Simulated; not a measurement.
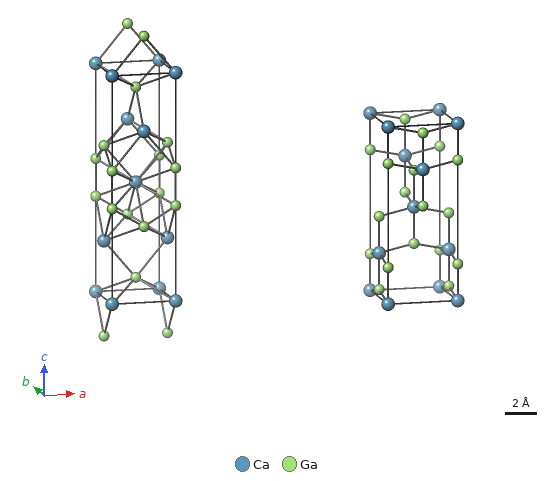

Two geometries of a crystal of CaGa2 (built on the anatase_141 type) (coarse preliminary run), drawn at one scale. One is the start of a relaxation, the other its converged end. Style: ball-and-stick. Shown: the conventional cell (2 times the calculation's cell), slightly off an axis. Lengths and directions refer to the drawn axes.

Theory: DFT PBE, scalar-relativistic, plane waves, PAW. Set-up: plane-wave cutoff 420 eV; k-point mesh 6 × 6 × 6; occupations gaussian; smearing width 0.1 eV; no spin polarisation; cell and atoms relaxed; force threshold 0.04 eV/Å; at most 70 steps.

> Which one is relaxed?

The left one is the relaxed one. Case: anatase type (I4_1/amd, No. 141). The largest moves relative to the cell, 3.20 Å, are those of Ga atoms. Ca stays in place. Cell: a = b 4.685 → 4.274 Å (−8.8 %), c 11.776 → 15.171 Å (+28.8 %). Volume +7.2 %. Some distances before and after: Ga–Ga 6.910 → 2.509 Å, Ca–Ga 2.433 → 6.331 Å, Ga–Ga 4.606 → 2.493 Å, Ca–Ga 4.787 → 3.272 Å. New bonds form: Ca–Ga (4.79 → 3.27 Å), Ga–Ga (4.61 → 2.49 Å). Bonds break: Ca–Ga (2.43 → 6.33 Å). Among the angles between lasting bonds that change: Ga–Ca–Ga 155.4° → 80.2°, Ca–Ga–Ca 155.4° → 80.2°, Ga–Ca–Ga 92.6° → 125.8°. The space group stays I4_1/amd (No. 141). The energy falls by 2193 meV per atom in 29 accepted moves (32 points after the start). The largest force component goes from 0.67 to 0.025 eV/Å. Pressure: 32.21 GPa at the start and 0.10 GPa at the end. The line search rejected the trial step at point 27 of the run. The SCF was repeated twice at an unchanged geometry on a basis and grid sized afresh for the cell, which shifted the energy by 20.7 meV per atom at most.

Time and hardware: the PBE cell relaxation behind this (6 atoms in its input) took 3.4 min of wall time on one thread of Intel Xeon 6975P-C (Granite Rapids), with a peak memory of 0.49 GiB. The command was `dft run input.yaml --threads 1 --pin off --max-ram 2560MiB --backend cpu --events-out ev --progress --plain --runs-dir out`. The host was shared with other jobs. The program was a development build.
